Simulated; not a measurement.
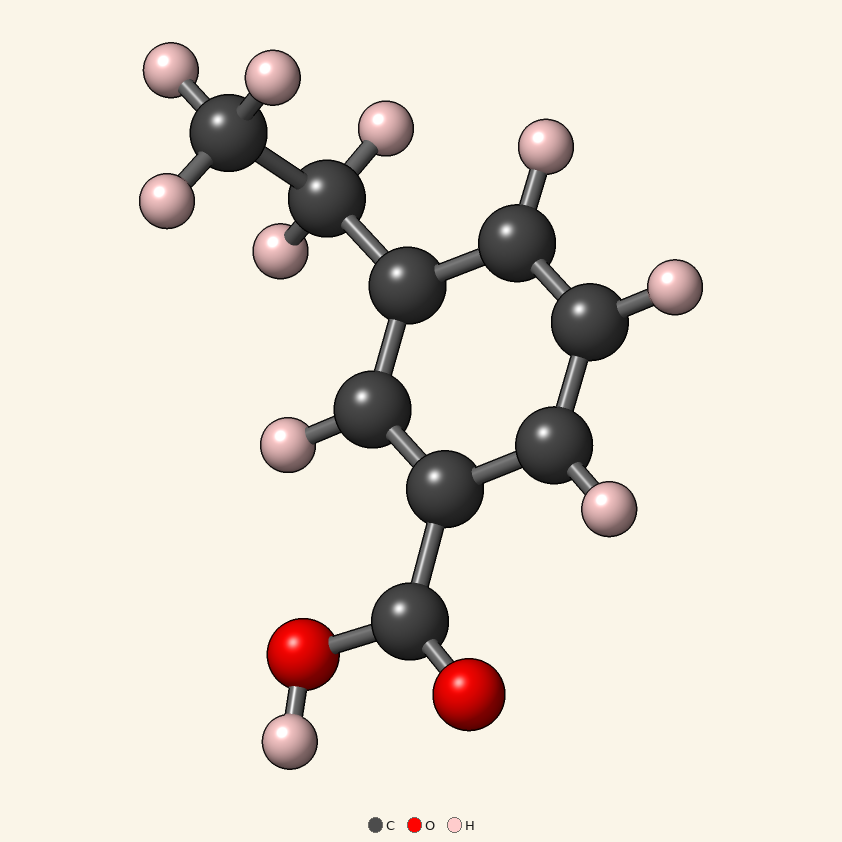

(Drawn from a calculation with the program.)

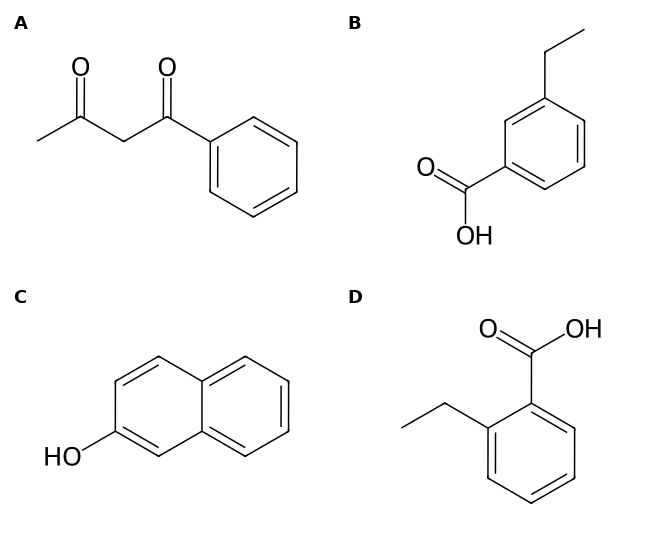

> The first picture shows one of the molecules drawn in the second. Which?

B, `CCc1cccc(C(=O)O)c1`.

Time and hardware: 4 timed runs behind this (inputs of 19 to 22 atoms) took 22 to 39 s of wall time each, on one NVIDIA H100 GPU, with 4 threads of AMD EPYC 7R13. The hosts and some GPUs were shared, and the program was a development build.
